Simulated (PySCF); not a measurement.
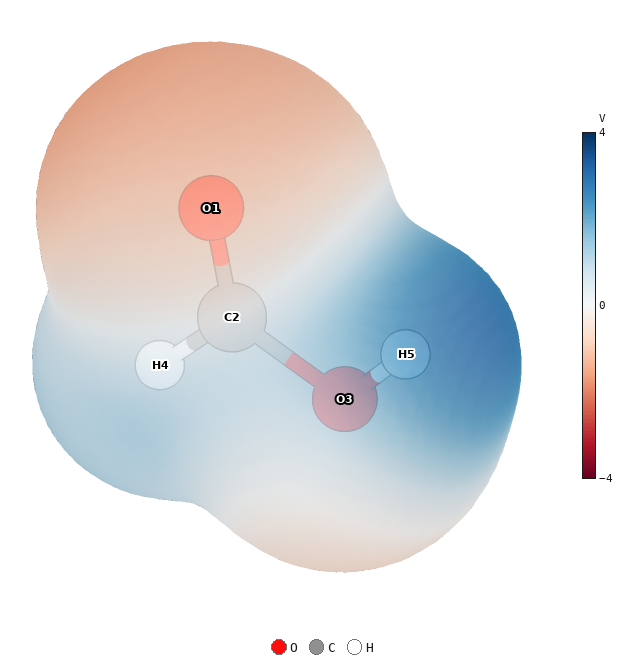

The picture shows: CH₂O₂. The electrostatic potential painted on the density surface at 0.002 e/bohr³, seen at a tilt; the colour scale runs from red (negative) to blue (positive).

Geometry: PBE0-D3(BJ)/ma-def2-SVP.

Method: DFT single point, gas phase, functional PBE0 (PySCF).

Input

```
{"job": {"kind": "sp", "xc": "PBE0", "basis": "ma-def2-TZVP", "d3": "d3bj", "grid": 2}, "charge": 0, "multiplicity": 1}
O     -0.690944     1.145103     0.010705
C     -0.412228    -0.019498    -0.008921
O      0.825993    -0.510536    -0.013174
H     -1.150452    -0.847071    -0.026230
H      1.444545     0.237932     0.002589
```

Command:

```sh
OMP_NUM_THREADS=1 python redox_run.py task.json out
```

Where is the surface potential most negative and most positive?

The most negative region (about −1.5 V) lies over O1, the most positive (about +3.0 V) over H5. O1 is a likely acceptor of a hydrogen bond.

How polar is the molecule by this calculation?

Its dipole moment is 1.60 D.

Cost: the PySCF run behind this (5 atoms in its input) took 3.6 s on one thread of Arm Neoverse N1, with a peak memory of 0.42 GiB. The host was shared, so the time is rough.
